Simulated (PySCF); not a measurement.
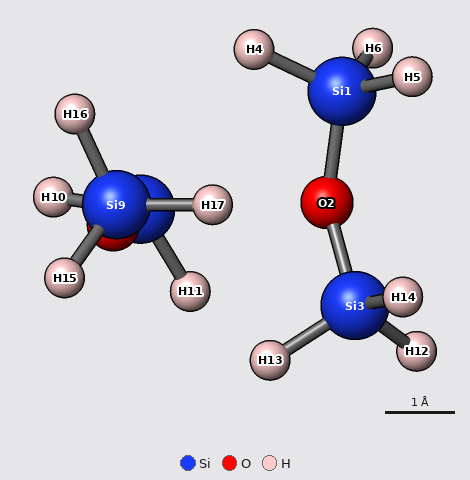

**Figure 1.** The input geometry (ball-and-stick view, seen at a tilt; atoms are numbered from 1 in the order of the input). Sticks are drawn by distance; a stretched bond gets none, so the picture shows separate pieces.

**EPR calculation of Si₄H₁₁O₂**

- system: Si₄H₁₁O₂, multiplicity 2
- method: UKS B3LYP, IGLO-III on O Si, pcH-1 on H, non-relativistic, mean-field spin-orbit, GIAO (PySCF 2.14.0)

**Input**
```
{"job": {"kind": "epr"}, "charge": 0, "multiplicity": 2}
Si     0.665821     0.255538     2.114086
O     -0.071896    -0.799728     1.062544
Si    -1.537388    -1.459125     0.630367
H      1.188026     1.428420     1.351744
H     -0.325930     0.728870     3.127181
H      1.794095    -0.437328     2.796299
Si     1.763353    -0.707058    -1.341540
O      0.633082     0.432031    -1.761905
Si    -0.357743     1.731148    -1.528041
H      2.870918    -0.643481    -2.352991
H      1.136817    -2.067860    -1.371232
H     -1.568389    -2.898323     1.019850
H     -1.697017    -1.338337    -0.845991
H     -2.644871    -0.733144     1.322927
H     -1.235819     1.879666    -2.723411
H      0.447886     2.974109    -1.340068
H     -1.219324     1.537737    -0.320724
```

The first line tells a small driver script what to run in PySCF; the rest is the geometry in Å.

Machine: 1 CPU thread, shared host.

Run as:
```bash
OMP_NUM_THREADS=1 python <driver script> task.json out
```

**Output**
```
UKS, coarse grid
  cycle   1  E = -1315.07995284  |g| = 8.51e-01
  cycle   2  E = -1314.21913678  |g| = 1.69e+00
  cycle   3  E = -1315.31071176  |g| = 1.26e-01
  cycle   4  E = -1315.31639072  |g| = 6.26e-02
  cycle   5  E = -1315.31745484  |g| = 2.97e-02
  cycle   6  E = -1315.31775748  |g| = 3.00e-03
  cycle   7  E = -1315.31776126  |g| = 8.27e-04
UKS, final grid
  cycle   1  E = -1315.31776724  |g| = 7.41e-04
  cycle   2  E = -1315.31776709  |g| = 1.06e-03
  cycle   3  E = -1315.31776750  |g| = 2.25e-04
  cycle   4  E = -1315.31776751  |g| = 2.21e-05
  cycle   5  E = -1315.31776752  |g| = 9.78e-06
E = -1315.31776752 Eh   <S^2> = 0.7514 (exact 0.7500)
g shifts (ppm)      1          2          3
  rmc          -151       -151       -151
  gc             32         17         33
  oz_so       -1009        -61       1553
  total       -1127       -195       1436
hyperfine (MHz)  atom isotope    a_iso     a_fc   dipolar eigenvalues
    0  29Si      -4.75      -4.76     -0.54     -0.12      0.66
    1   17O     -16.22     -16.22     -3.84      1.86      1.98
    2  29Si      -0.65      -0.65     -0.60      0.22      0.38
    3    1H       4.72       4.72     -2.75     -2.17      4.93
    4    1H       2.18       2.18     -0.82     -0.64      1.46
    5    1H       1.82       1.82     -1.78     -1.35      3.13
    6  29Si    -648.50    -649.75   -148.84     74.07     74.77
    7   17O     -14.52     -14.48    -26.67     12.95     13.72
    8  29Si       2.74       2.74     -0.40      0.08      0.33
    9    1H     116.51     116.50     -7.80      0.14      7.66
   10    1H      90.32      90.31     -7.75     -0.32      8.07
   11    1H      -0.15      -0.15     -0.77     -0.66      1.44
   12    1H       0.31       0.31     -1.24     -1.12      2.36
   13    1H       2.93       2.93     -0.59     -0.51      1.10
   14    1H       6.67       6.67     -1.09     -0.85      1.94
   15    1H       0.34       0.34     -1.35     -1.09      2.44
   16    1H       0.73       0.73     -1.37     -1.07      2.44
```

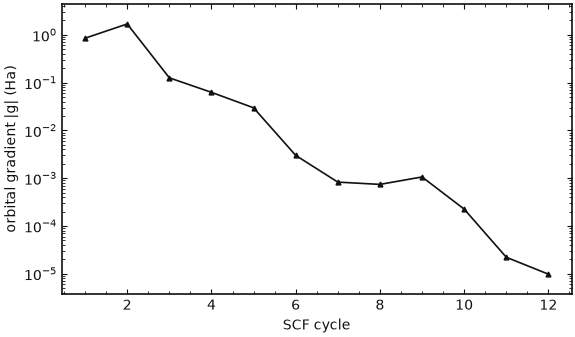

**Figure 2.** Convergence of the self-consistent field: orbital gradient |g| against the SCF cycle. All cycles printed in the log are drawn one after another.

**Results in brief**

| quantity | value |
| --- | --- |
| outcome | converged |
| total energy | −1315.317768 hartree |
| ⟨S²⟩ | 0.751 |
| isotropic g | 2.0024 |
| wall time | 3.8 min |
| peak memory | 1.4 GiB |

Hardware: one thread of Arm Neoverse N1. The machine was shared with other jobs.
